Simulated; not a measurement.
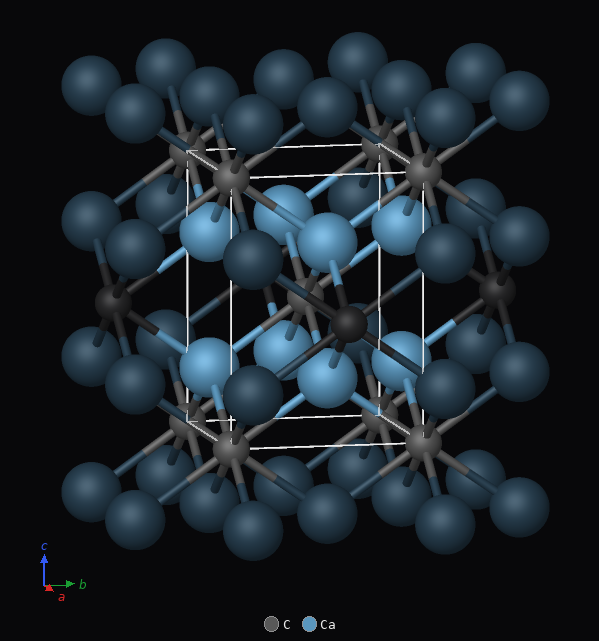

An orthographic ball-and-stick view of the structure, slightly off an axis. Thin lines show the conventional unit cell, with boundary atoms drawn in all their periodic places. Atoms outside the box are added where they are bonded to one inside, in fainter colours.

Ca₂C, space group I4/mmm (No. 139), a = 4.424 Å, b = 4.424 Å, c = 6.151 Å, α = 90.00°, β = 90.00°, γ = 90.00°. Origin of the cell: a structure type filled with these elements by a generator (whether the compound takes this form wasn't checked). The cell was then strained or its atoms displaced on purpose. It was run through an electronic-structure code as a DFT input.

This one geometry was computed with an electronic-structure code (DFT, plane waves, PAW) at three levels of theory: r2SCAN, HSE06 and PBE. It was relaxed with r2SCAN and then strained.

How does the band gap change with the level of theory?

Answer. PBE: a gap of 0.13 eV, direct; r2SCAN: a gap of 0.33 eV, direct; HSE06: a gap of 0.74 eV, direct.

Collect the results in a table.

Answer.
| level | cutoff (eV) | k-mesh of the run's cell | gap (eV) | pressure (GPa) |
| --- | --- | --- | --- | --- |
| r2SCAN | 500 | 8×8×8 | 0.33 | 1.0 |
| HSE06 | 420 | 6×6×6 | 0.74 | 1.4 |
| PBE | 420 | 8×8×8 | 0.13 | 1.7 |

Gaps are taken on the k-mesh, the band path or extra points of each run.

Wall times with 3 atoms in the input: PBE single point, 2.2 s; r2SCAN single point, 4.1 s; HSE06 single point, 61 s. They ran on 4 threads (processor not recorded). Launch command: `dft run input.yaml --threads 4 --pin off --max-ram 3686MiB --backend cpu --events-out ev --progress --plain --runs-dir out`. Each time covers all that its run computed. The program was a development build.
